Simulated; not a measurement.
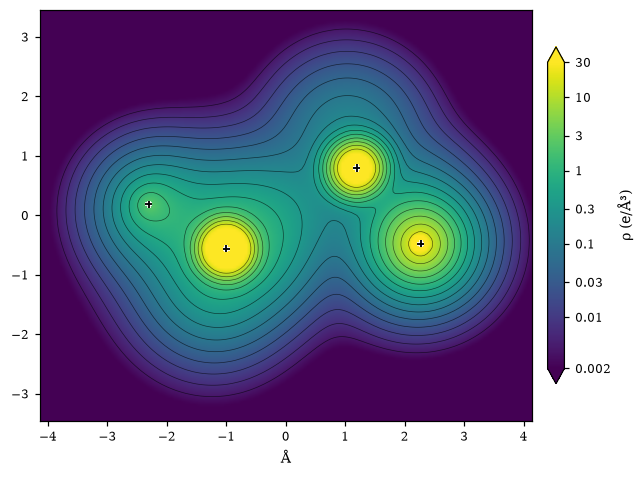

The total electron density on a plane through atoms (crosses mark nuclei in the plane).

Level of theory: isolated molecule in a Gaussian basis; Kohn-Sham density functional theory, functional PBE0.

Candidates:
A. CH3F3Hf
B. Cl2H4N2Zr
C. AlAsF3H3

> Which candidate gave the map?

Candidate C: AlAsF3H3 on the plane of atoms As2, Al1 and F4, which holds Al, As, F and H. Al–F (1.66 Å): the density is about 0.89 e/Å³ at the midpoint. Al–As (2.57 Å): the density is about 0.4 e/Å³ at the midpoint.

Cost: 3 timed runs behind this (inputs of 8 to 9 atoms) took 8.1 to 12 s of wall time each, on 2 threads of Arm Neoverse V1. The hosts were shared, so the times are rough. The program was a development build.
